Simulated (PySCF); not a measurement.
# C5H7ClO2: runs on many settings

Which settings matter for C5H7ClO2 (`C[C@@H]1OC(=O)[C@@H]1CCl`)?

Programs: PySCF 2.14.0, with density-fitted response routines of our own. Each step states its level of theory. These are calculated values for one molecule, in the gas phase or a continuum, unless marked as measured. Atoms are numbered from 0 throughout.

## 1. Starting geometry

15 atoms, charge 0, multiplicity 1; geometry from: GFN2-xTB.

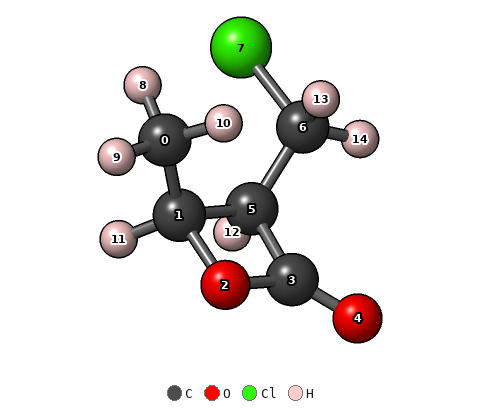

As it starts; carbon dark grey, oxygen red, chlorine green, hydrogen pink, atoms numbered; sticks join atoms by distance.

## 2. Nuclear shieldings: PBE0/pcSseg-1

The job: settings as JSON, then the geometry in Å.

```
{"job": {"kind": "nmr", "xc": "PBE0", "basis": "pcSseg-1"}, "charge": 0, "multiplicity": 1}
C      1.543984    -0.733971     0.357376
C      0.716041    -0.170773    -0.776298
O      1.002445     1.230978    -1.025223
C     -0.256463     1.613871    -0.737008
O     -0.732838     2.699990    -0.697209
C     -0.764675     0.190203    -0.503334
C     -1.387120    -0.095142     0.843682
Cl    -1.752156    -1.840333     1.008904
H      1.156176    -1.708145     0.641567
H      2.576315    -0.841769     0.035962
H      1.522019    -0.068455     1.216399
H      0.868797    -0.744334    -1.694587
H     -1.436535    -0.136855    -1.299636
H     -0.729185     0.171287     1.668968
H     -2.331217     0.441437     0.938525
```

With the program's defaults for keys left out, this is: GIAO PBE0/pcSseg-1 NMR shielding, non-relativistic, gas phase.

The run is started by

```
$ OMP_NUM_THREADS=1 python probes_run.py task.json out
```

This one command runs all jobs of the session in turn.

What it wrote:

```text
coarse grid: 13568 points
cycle   1  E = -804.5665100908  dE =  1.331e+00  |g| = 9.062e-01  |ddm| = 3.498e+00
cycle   2  E = -804.1903528977  dE =  3.762e-01  |g| = 1.700e+00  |ddm| = 2.052e+00
cycle   3  E = -804.7112223307  dE = -5.209e-01  |g| = 2.520e-01  |ddm| = 1.522e+00
cycle   4  E = -804.7221785689  dE = -1.096e-02  |g| = 1.015e-01  |ddm| = 2.303e-01
cycle   5  E = -804.7237972313  dE = -1.619e-03  |g| = 2.820e-02  |ddm| = 7.082e-02
cycle   6  E = -804.7239655777  dE = -1.683e-04  |g| = 5.514e-03  |ddm| = 2.452e-02
cycle   7  E = -804.7239714520  dE = -5.874e-06  |g| = 1.530e-03  |ddm| = 5.027e-03
final grid: 127808 points
cycle   8  E = -804.7936388496  dE = -2.783e-05  |g| = 1.533e-02  |ddm| = 3.114e-02
cycle   9  E = -804.7935592894  dE =  7.956e-05  |g| = 2.569e-02  |ddm| = 2.968e-02
cycle  10  E = -804.7936821252  dE = -1.228e-04  |g| = 2.578e-03  |ddm| = 1.967e-02
cycle  11  E = -804.7936832614  dE = -1.136e-06  |g| = 7.765e-04  |ddm| = 1.974e-03
cycle  12  E = -804.7936833616  dE = -1.002e-07  |g| = 1.935e-04  |ddm| = 6.148e-04
cycle  13  E = -804.7936833692  dE = -7.605e-09  |g| = 4.422e-05  |ddm| = 1.736e-04
cycle  14  E = -804.7936833696  dE = -4.136e-10  |g| = 9.197e-06  |ddm| = 4.718e-05
converged SCF energy = -804.7936833696

GIAO shielding tensors (ppm)
atom      isotropic    diamagn.    paramagn.     s11        s22        s33       span
  0 C      170.081     247.803     -77.722    155.280    169.132    185.831     30.552
  1 C      114.841     249.652    -134.810     80.042    115.998    148.484     68.442
  2 O       31.387     403.139    -371.752   -159.214     81.384    171.991    331.205
  3 C       16.084     252.491    -236.407    -90.134     68.426     69.960    160.094
  4 O      -94.544     398.130    -492.673   -341.123   -175.991    233.483    574.606
  5 C      126.746     254.639    -127.893     92.968    131.619    155.652     62.684
  6 C      142.179     245.135    -102.956    115.198    135.670    175.668     60.470
  7 Cl     862.301    1146.404    -284.102    681.996    815.397   1089.510    407.514
  8 H       30.017      29.462       0.555     24.439     30.370     35.243     10.804
  9 H       29.822      27.993       1.830     25.596     27.181     36.690     11.094
 10 H       30.455      30.139       0.316     26.666     29.593     35.106      8.440
 11 H       27.048      30.875      -3.826     24.496     25.793     30.857      6.361
 12 H       27.974      31.181      -3.207     25.016     28.444     30.463      5.446
 13 H       27.897      29.559      -1.662     24.132     27.036     32.524      8.392
 14 H       27.753      28.455      -0.702     21.345     27.584     34.329     12.983
```

Wall time 23 s (1 thread of Arm Neoverse V1, shared host); peak memory 0.81 GiB.

Shifts follow as δ = σ(reference) − σ, with reference shieldings (ppm) from runs at the same level and on the same kind of geometry: 1H TMS 31.72, 13C TMS 186.9, 17O H2O 336.1, 35Cl HCl 950. The references are single molecules in the gas phase, so shifts against H2O, NH3, PH3, H3PO4 or CFCl3 are not on the usual liquid scales and can be off by tens of ppm. Atoms listed in one row are averaged.

| atoms | environment | σ (ppm) | δ (ppm) | δ scaled to CDCl3 |
| --- | --- | --- | --- | --- |
| C3 | ester carbonyl carbon | 16.1 | 170.8 | 164.8 |
| C1 | sp3 CH bonded to O | 114.8 | 72.1 | 68.4 |
| C5 | sp3 CH α to a carbonyl | 126.7 | 60.2 | 56.8 |
| C6 | sp3 CH2 bonded to Cl | 142.2 | 44.7 | 41.8 |
| C0 | methyl carbon | 170.1 | 16.8 | 14.5 |
| H11 | hydrogen on an sp3 CH bonded to O | 27.05 | 4.67 | 4.51 |
| H14 | hydrogen on an sp3 CH2 bonded to Cl | 27.75 | 3.96 | 3.84 |
| H13 | hydrogen on an sp3 CH2 bonded to Cl | 27.90 | 3.82 | 3.71 |
| H12 | hydrogen on an sp3 CH α to a carbonyl | 27.97 | 3.74 | 3.63 |
| H8, H9, H10 | hydrogen on a methyl carbon | 30.10 | 1.62 | 1.63 |
| O4 | ester carbonyl oxygen | -94.5 | 430.6 | – |
| O2 | ester alkoxy oxygen | 31.4 | 304.7 | – |
| Cl7 | chlorine bonded to C | 862 | 87 | – |

The scaled column applies a straight-line fit of computed shieldings to shifts measured in CDCl3, with any fitted terms for Cl, Br or S neighbours (root-mean-square error 0.16 ppm for H, 1.9 ppm for C).

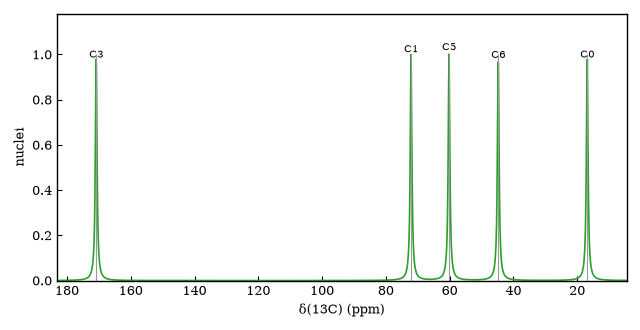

13C lines at the computed shifts, without couplings. Lines are broadened to a width of 0.62 ppm (Lorentzian).

The run also stored atomic charges by several schemes (e):

| atoms | Mulliken | IAO | Hirshfeld | ESP fit |
| --- | --- | --- | --- | --- |
| C0 | -0.21 | -0.44 | -0.12 | -0.46 |
| C1 | 0.06 | 0.09 | 0.06 | 0.44 |
| O2 | -0.41 | -0.36 | -0.12 | -0.44 |
| C3 | 0.56 | 0.53 | 0.20 | 0.69 |
| O4 | -0.36 | -0.41 | -0.26 | -0.48 |
| C5 | -0.43 | -0.21 | -0.05 | -0.28 |
| C6 | -0.13 | -0.24 | -0.03 | -0.33 |
| Cl7 | -0.15 | -0.11 | -0.06 | -0.12 |

ESP fit charges:

C0 -0.46; C1 0.44; O2 -0.44; C3 0.69; O4 -0.48; C5 -0.28; C6 -0.33; Cl7 -0.12; H8 0.12; H9 0.14; H10 0.15; H11 0.02; H12 0.14; H13 0.19; H14 0.21

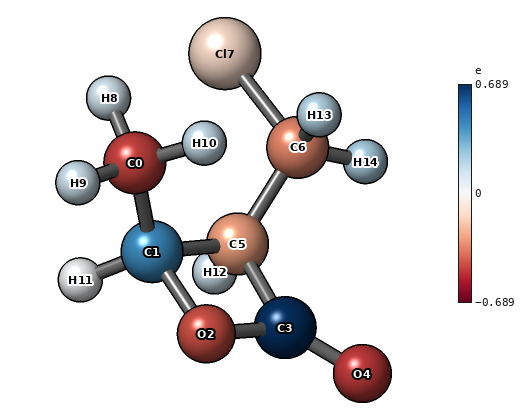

ESP fit charges, as colours on the atoms.

Mayer bond orders: C0–C1 1.06, C1–O2 0.85, O2–C3 1.10, C3–O4 2.07, C3–C5 0.93, C5–C6 1.00, C6–Cl7 0.99, C5–C1 0.95.

Ring of atoms C1, O2, C3, C5: NICS(0) -3.5, NICS(1) -2.1, NICS(1)zz -0.6 ppm (means of both faces). The ring holds saturated atoms, so no π current runs round it: these values come from its σ bonds, any local π bonds and neighbouring rings, and say nothing of aromaticity.

## 3. TDDFT and polarisability: PBE0/def2-SVPD

Same as in step 2 but for these lines:

```diff
@@ -1,2 +1,2 @@
-{"job": {"kind": "nmr", "xc": "PBE0", "basis": "pcSseg-1"}, "charge": 0, "multiplicity": 1}
+{"job": {"kind": "uv", "xc": "PBE0", "basis": "def2-SVPD", "nstates": 6, "ntriplets": 2}, "charge": 0, "multiplicity": 1}
 C      1.543984    -0.733971     0.357376
```

Level: TDDFT PBE0/def2-SVPD, vertical, gas phase, core orbitals frozen in the response.

What it wrote:

```text
coarse grid: 13568 points
cycle   1  E = -804.2233737554  dE =  1.261e+00  |g| = 8.670e-01  |ddm| = 6.184e+00
cycle   2  E = -803.8497155092  dE =  3.737e-01  |g| = 1.659e+00  |ddm| = 3.436e+00
cycle   3  E = -804.3629543745  dE = -5.132e-01  |g| = 2.348e-01  |ddm| = 2.368e+00
cycle   4  E = -804.3728130804  dE = -9.859e-03  |g| = 9.501e-02  |ddm| = 3.657e-01
cycle   5  E = -804.3743199510  dE = -1.507e-03  |g| = 2.742e-02  |ddm| = 1.199e-01
cycle   6  E = -804.3744870854  dE = -1.671e-04  |g| = 4.925e-03  |ddm| = 5.180e-02
cycle   7  E = -804.3744919761  dE = -4.891e-06  |g| = 1.358e-03  |ddm| = 1.126e-02
final grid: 127808 points
cycle   8  E = -804.4828886019  dE = -3.139e-05  |g| = 1.425e-02  |ddm| = 1.506e-01
cycle   9  E = -804.4828147864  dE =  7.382e-05  |g| = 2.414e-02  |ddm| = 5.263e-02
cycle  10  E = -804.4829284119  dE = -1.136e-04  |g| = 2.283e-03  |ddm| = 3.292e-02
cycle  11  E = -804.4829293850  dE = -9.731e-07  |g| = 6.353e-04  |ddm| = 2.951e-03
cycle  12  E = -804.4829294582  dE = -7.320e-08  |g| = 1.740e-04  |ddm| = 1.113e-03
cycle  13  E = -804.4829294644  dE = -6.199e-09  |g| = 4.832e-05  |ddm| = 3.230e-04
cycle  14  E = -804.4829294649  dE = -5.525e-10  |g| = 8.567e-06  |ddm| = 1.277e-04
converged SCF energy = -804.4829294649

Static polarisability (au): isotropic 76.741, principal 62.238 78.468 89.517

Singlet excitations
state   eV       nm        f      main configurations
  1   5.8238    212.9   0.00268   H->L 0.83
  2   7.0933    174.8   0.00384   H-1->L 0.78
  3   7.1959    172.3   0.00654   H-2->L 0.40, H-3->L 0.19, H->L+2 0.09
  4   7.5958    163.2   0.00196   H->L+2 0.42, H-2->L 0.30, H->L+1 0.13
  5   7.7222    160.6   0.05535   H->L+1 0.49, H-3->L 0.31
  6   7.7463    160.1   0.05704   H-3->L 0.35, H->L+2 0.25, H-2->L 0.15

Triplet excitations (Tamm-Dancoff, eV): 5.2900 5.9680
```

Run time: 39 s. Hardware: 1 thread of Arm Neoverse V1, shared host; peak memory 0.9 GiB.

The orbitals next to the gap, with their largest atomic shares:

| orbital | eV | atoms |
| --- | --- | --- |
| HOMO−3 | -9.24 | Cl7 35 %, O2 23 %, O4 18 % |
| HOMO−2 | -9.08 | Cl7 36 %, O2 16 %, O4 16 % |
| HOMO−1 | -8.95 | Cl7 69 %, C6 12 %, H14 5 % |
| HOMO | -8.33 | O4 49 %, C5 13 %, Cl7 12 % |
| LUMO | -0.49 | C3 23 %, O4 20 %, Cl7 18 % |
| LUMO+1 | 0.38 | Cl7 39 %, C6 16 %, C1 5 % |
| LUMO+2 | 0.51 | C3 19 %, Cl7 14 %, O4 11 % |

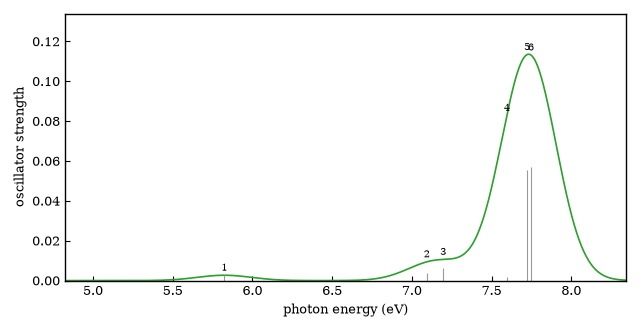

Absorption spectrum from the 6 singlet states computed; above the last one it falls off for lack of states. Lines are broadened to a width of 0.40 eV (Gaussian).

Further results of this job:

| property | computed |
| --- | --- |
| dipole moment (D) | 2.74 |
| polarisability (Å³) | 11.37 |
| HOMO–LUMO gap (eV) | 7.84 |
| −ε(HOMO) (eV) | 8.33 |

## 4. Indirect couplings: LDA/pcseg-1 in acetonitrile

Same as in step 3 but for these lines:

```diff
@@ -1,2 +1,2 @@
-{"job": {"kind": "uv", "xc": "PBE0", "basis": "def2-SVPD", "nstates": 6, "ntriplets": 2}, "charge": 0, "multiplicity": 1}
+{"job": {"kind": "j", "xc": "LDA", "basis": "pcseg-1", "solvent": "acetonitrile", "scf": {"damp": 0.2}}, "charge": 0, "multiplicity": 1}
 C      1.543984    -0.733971     0.357376
```

Method: LDA/pcseg-1 indirect spin-spin coupling, non-relativistic, IEF-PCM acetonitrile.

What it wrote:

```text
damping 0.20 in the first 6 cycles
final grid: 127808 points
cycle   1  E = -800.8373185430  dE =  1.087e+00  |g| = 8.834e-01  |ddm| = 4.074e+00
cycle   2  E = -800.6152271104  dE =  2.221e-01  |g| = 1.412e+00  |ddm| = 1.938e+00
cycle   3  E = -800.2333582203  dE =  3.819e-01  |g| = 1.979e+00  |ddm| = 2.531e+00
cycle   4  E = -798.3419141627  dE =  1.891e+00  |g| = 3.379e+00  |ddm| = 5.386e+00
cycle   5  E = -797.6283428060  dE =  7.136e-01  |g| = 3.839e+00  |ddm| = 6.575e+00
cycle   6  E = -783.2207446269  dE =  1.441e+01  |g| = 7.241e+00  |ddm| = 9.545e+00
cycle   7  E = -746.0090929436  dE =  3.721e+01  |g| = 8.304e+00  |ddm| = 3.590e+01
cycle   8  E = -790.4232378315  dE = -4.441e+01  |g| = 5.784e+00  |ddm| = 3.615e+01
cycle   9  E = -796.6396324626  dE = -6.216e+00  |g| = 3.415e+00  |ddm| = 9.445e+00
cycle  10  E = -793.9618842001  dE =  2.678e+00  |g| = 4.016e+00  |ddm| = 8.784e+00
cycle  11  E = -800.8042262303  dE = -6.842e+00  |g| = 8.415e-01  |ddm| = 6.759e+00
cycle  12  E = -800.7531083663  dE =  5.112e-02  |g| = 1.022e+00  |ddm| = 1.672e+00
cycle  13  E = -800.9806014973  dE = -2.275e-01  |g| = 2.329e-01  |ddm| = 8.509e-01
cycle  14  E = -800.9725718437  dE =  8.030e-03  |g| = 3.242e-01  |ddm| = 3.242e-01
cycle  15  E = -800.9921418084  dE = -1.957e-02  |g| = 7.664e-02  |ddm| = 2.197e-01
cycle  16  E = -800.9933092004  dE = -1.167e-03  |g| = 3.801e-02  |ddm| = 9.274e-02
cycle  17  E = -800.9936184384  dE = -3.092e-04  |g| = 9.449e-03  |ddm| = 3.942e-02
cycle  18  E = -800.9936376475  dE = -1.921e-05  |g| = 3.214e-03  |ddm| = 1.240e-02
cycle  19  E = -800.9936396666  dE = -2.019e-06  |g| = 1.102e-03  |ddm| = 4.212e-03
cycle  20  E = -800.9936399197  dE = -2.531e-07  |g| = 4.183e-04  |ddm| = 1.275e-03
cycle  21  E = -800.9936399526  dE = -3.282e-08  |g| = 2.015e-04  |ddm| = 6.028e-04
cycle  22  E = -800.9936399614  dE = -8.838e-09  |g| = 5.398e-05  |ddm| = 2.410e-04
cycle  23  E = -800.9936399618  dE = -4.391e-10  |g| = 3.655e-05  |ddm| = 7.800e-05
cycle  24  E = -800.9936399618  dE =  9.368e-11  |g| = 4.336e-05  |ddm| = 6.132e-05
cycle  25  E = -800.9936399621  dE = -3.890e-10  |g| = 3.474e-06  |ddm| = 3.635e-05
converged SCF energy = -800.9936399621

Indirect spin-spin couplings (Hz)
  i      j    bonds     total        FC       PSO       DSO        SD
  0 C    1 C    1     42.811    43.639    -1.091     0.262         -
  0 C    2 O    2     -3.102    -3.171     0.082    -0.014         -
  0 C    3 C    3      1.124     1.063     0.080    -0.019         -
  0 C    4 O    4     -0.186    -0.181    -0.048     0.044         -
  0 C    5 C    2      0.519     0.552    -0.065     0.033         -
  0 C    6 C    3      1.981     1.971    -0.041     0.051         -
  0 C    8 H    1    119.722   118.067     0.839     0.816         -
  0 C    9 H    1    121.459   119.833     0.878     0.748         -
  0 C   10 H    1    118.407   116.726     0.843     0.838         -
  0 C   11 H    2      1.918     2.010     0.009    -0.101         -
  0 C   12 H    3      1.208     1.300     0.228    -0.319         -
  0 C   13 H    4      0.373     0.193    -0.178     0.358         -
  1 C    2 O    1     13.559    16.134    -2.418    -0.157         -
  1 C    3 C    2     -7.485    -7.421    -0.187     0.123         -
  1 C    4 O    3     -0.988    -1.407     0.350     0.069         -
  1 C    5 C    1     35.767    35.237     0.207     0.323         -
  1 C    6 C    2     -0.940    -0.905    -0.087     0.053         -
  1 C    8 H    2      3.232     3.094     0.042     0.096         -
  1 C    9 H    2     -1.702    -1.575    -0.150     0.023         -
  1 C   10 H    2     -3.011    -2.954    -0.106     0.049         -
  1 C   11 H    1    145.905   145.206    -0.532     1.231         -
  1 C   12 H    2      0.044    -0.068     0.036     0.076         -
  1 C   13 H    3      1.811     1.763    -0.133     0.180         -
  1 C   14 H    3      7.421     7.545     0.196    -0.320         -
  2 O    3 C    1     21.781    14.253     7.713    -0.185         -
  2 O    5 C    2     -5.881    -6.609     0.751    -0.023         -
  2 O    6 C    3     -0.553    -0.451    -0.126     0.023         -
  2 O    8 H    3     -7.056    -7.241    -0.032     0.217         -
  2 O    9 H    3     -0.004     0.089    -0.068    -0.025         -
  2 O   10 H    3     -2.210    -2.133     0.012    -0.089         -
  2 O   11 H    2     -6.265    -5.889    -0.402     0.026         -
  2 O   12 H    3     -0.431    -0.562    -0.040     0.171         -
  3 C    4 O    1      6.959    -4.485    11.567    -0.124         -
  3 C    5 C    1     43.517    44.039    -0.906     0.384         -
  3 C    6 C    2      1.895     1.855    -0.054     0.093         -
  3 C    8 H    4     -0.376    -0.291     0.153    -0.238         -
  3 C    9 H    4     -0.794    -0.682     0.182    -0.293         -
  3 C   11 H    3      2.674     2.944    -0.023    -0.247         -
  3 C   12 H    2     -3.144    -3.475     0.094     0.237         -
  3 C   13 H    3      0.583     0.348    -0.066     0.301         -
  3 C   14 H    3      2.420     2.362    -0.150     0.207         -
  4 O    5 C    2     -1.689    -2.557     0.838     0.030         -
  4 O    6 C    3     -0.095    -0.109     0.012     0.003         -
  4 O   11 H    4     -0.340    -0.697     0.093     0.264         -
  4 O   12 H    3     -0.625    -0.585    -0.168     0.129         -
  5 C    6 C    1     42.903    43.683    -1.090     0.310         -
  5 C    8 H    3      0.656     0.579    -0.036     0.113         -
  5 C    9 H    3      6.734     6.851     0.234    -0.351         -
  5 C   10 H    3      1.340     1.313    -0.096     0.123         -
  5 C   11 H    2      1.474     1.361     0.076     0.036         -
  5 C   12 H    1    133.918   132.446     0.176     1.296         -
  5 C   13 H    2      0.351     0.395    -0.149     0.106         -
  5 C   14 H    2     -0.320    -0.387    -0.049     0.116         -
  6 C    8 H    4      0.223     0.113    -0.115     0.224         -
  6 C    9 H    4      1.255     1.318     0.198    -0.261         -
  6 C   10 H    4      0.497     0.385    -0.195     0.307         -
  6 C   11 H    3      0.510     0.573     0.192    -0.255         -
  6 C   12 H    2     -4.238    -4.191    -0.123     0.076         -
  6 C   13 H    1    139.231   138.371    -0.230     1.090         -
  6 C   14 H    1    140.175   139.345    -0.202     1.032         -
  8 H    9 H    2     -7.962    -7.595     2.003    -2.370         -
  8 H   10 H    2     -7.329    -7.045     1.850    -2.134         -
  8 H   11 H    3     -0.061    -0.090     0.315    -0.287         -
  8 H   12 H    4     -0.337    -0.151     0.453    -0.639         -
  8 H   13 H    5      0.305    -0.151    -0.630     1.085         -
  8 H   14 H    5     -0.584    -0.121     0.757    -1.220         -
  9 H   10 H    2     -7.148    -6.797     1.884    -2.234         -
  9 H   11 H    3      3.128     3.032     0.062     0.034         -
  9 H   12 H    4     -0.469    -0.018     1.109    -1.561         -
  9 H   13 H    5     -0.277    -0.118     0.620    -0.780         -
  9 H   14 H    5     -0.739    -0.258     1.040    -1.520         -
 10 H   11 H    3      6.658     7.512     1.754    -2.609         -
 10 H   12 H    4     -0.727    -0.237     1.129    -1.618         -
 10 H   13 H    5      0.847    -0.278    -1.978     3.103         -
 10 H   14 H    5     -0.287    -0.097     0.506    -0.696         -
 11 H   12 H    3      2.683     2.229    -0.351     0.805         -
 11 H   13 H    4     -0.671    -0.233     1.010    -1.448         -
 11 H   14 H    4     -0.473     0.010     1.111    -1.594         -
 12 H   13 H    3      6.950     7.724     1.656    -2.430         -
 12 H   14 H    3      2.410     2.118     0.132     0.160         -
 13 H   14 H    2     -6.372    -6.320     1.662    -1.713         -
```

Wall time 11 s (1 thread of Arm Neoverse V1, shared host); peak memory 0.71 GiB.

The basis is not made for couplings: without tight functions at the nuclei these values are rough.

Couplings of 1 Hz or more over one to four bonds, nine at most for each number, with means over like pairs (isotopes 13C, 1H, 17O):

| pair | bonds | J (Hz) | Fermi contact (Hz) | dihedral (°) |
| --- | --- | --- | --- | --- |
| C1–H11 | 1 | 145.9 | 145.2 | – |
| C6–H14 | 1 | 140.2 | 139.3 | – |
| C6–H13 | 1 | 139.2 | 138.4 | – |
| C5–H12 | 1 | 133.9 | 132.4 | – |
| C0–H8 | 1 | 119.9 | 118.2 | – |
| C3–C5 | 1 | 43.5 | 44.0 | – |
| C5–C6 | 1 | 42.9 | 43.7 | – |
| C0–C1 | 1 | 42.8 | 43.6 | – |
| C1–C5 | 1 | 35.8 | 35.2 | – |
| C1–C3 | 2 | -7.5 | -7.4 | – |
| H8–H9 | 2 | -7.5 | -7.1 | – |
| H13–H14 | 2 | -6.4 | -6.3 | – |
| O2–H11 | 2 | -6.3 | -5.9 | – |
| O2–C5 | 2 | -5.9 | -6.6 | – |
| C6–H12 | 2 | -4.2 | -4.2 | – |
| C3–H12 | 2 | -3.1 | -3.5 | – |
| C0–O2 | 2 | -3.1 | -3.2 | – |
| C0–H11 | 2 | 1.9 | 2.0 | – |
| C1–H14 | 3 | 7.4 | 7.5 | 166 |
| H12–H13 | 3 | 7.0 | 7.7 | 177 |
| H8–H11 | 3 | 3.2 | 3.5 | – |
| O2–H8 | 3 | -3.1 | -3.1 | – |
| C5–H8 | 3 | 2.9 | 2.9 | – |
| H11–H12 | 3 | 2.7 | 2.2 | -3 |
| C3–H11 | 3 | 2.7 | 2.9 | – |
| C3–H14 | 3 | 2.4 | 2.4 | 68 |
| H12–H14 | 3 | 2.4 | 2.1 | -60 |

Means hide unlike values in this fixed geometry: H8–H11 from -0.1 to 6.7 Hz; O2–H8 from -7.1 to 0.0 Hz; C5–H8 from 0.7 to 6.7 Hz. They hold only if the pairs exchange fast.

The spin-dipole term was not solved, so all couplings lack that part.

The response was solved for the nuclei of C, H alone, so couplings that need other nuclei can be missing.

Quadrupole couplings from the field gradients of the same density:

| atom | isotope | eQq/h (MHz) | η |
| --- | --- | --- | --- |
| Cl7 | 35Cl | -72.5 | 0.02 |
| O2 | 17O | -7.772 | 0.45 |
| O4 | 17O | 7.677 | 0.01 |

Shifts (PBE0/pcSseg-1, unscaled) and these couplings together give the proton spectrum at 600 MHz below. Couplings to quadrupolar nuclei are left out.

1H NMR δ 4.67 (quint, J = 3.1 Hz, 1H), 3.96 (dd, J = 6.4, 2.4 Hz, 1H), 3.82 (t, J = 6.7 Hz, 1H), 3.74 (dt, J = 7.0, 2.5 Hz, 1H), 1.62 (d, J = 3.2 Hz, 3H).

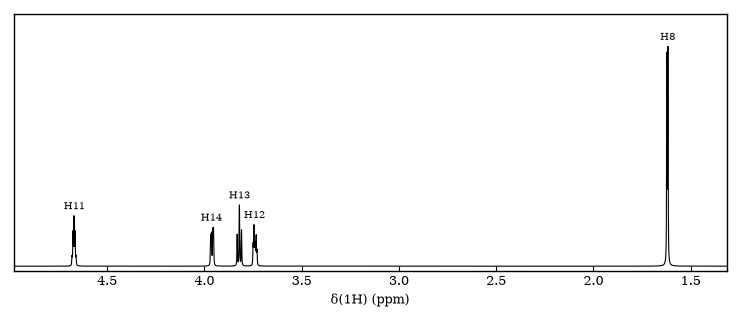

Simulated proton spectrum at 600 MHz, by exact diagonalisation of each spin system; lines 1.2 Hz wide, exchangeable protons uncoupled.

(Continued in part 2 of 2.)
